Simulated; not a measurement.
```xyz
6
charge 0, multiplicity 1
Si   -0.9212    0.4938   -0.7147
Zn    0.2302   -0.2343    1.1998
Cl    1.2667   -0.8901    2.9245
H    -0.1139    0.2403   -1.9383
H    -2.2169   -0.2241   -0.8531
H    -1.2030    1.9525   -0.6351
```

Describe the molecule in this file.

Formula ClH3SiZn. Coordination: 1 Si tetrahedral; 1 Zn linear.

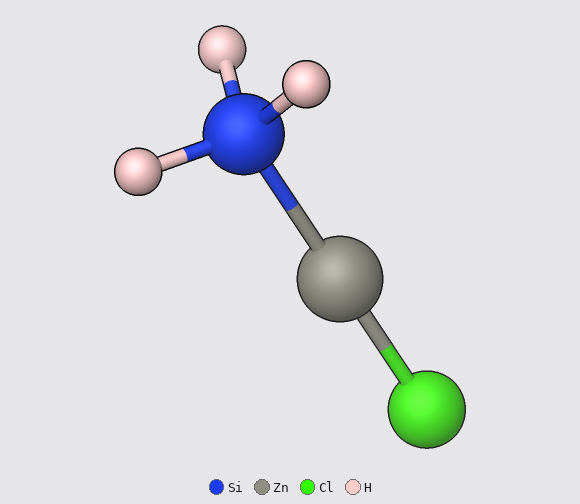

Source: calculation with the program.

Cost: the B3LYP-D4/def2-TZVPP run behind this (6 atoms in its input) took 3.3 s of wall time on 2 threads of Arm Neoverse V2. The host was shared, so the time is rough. The program was a development build.
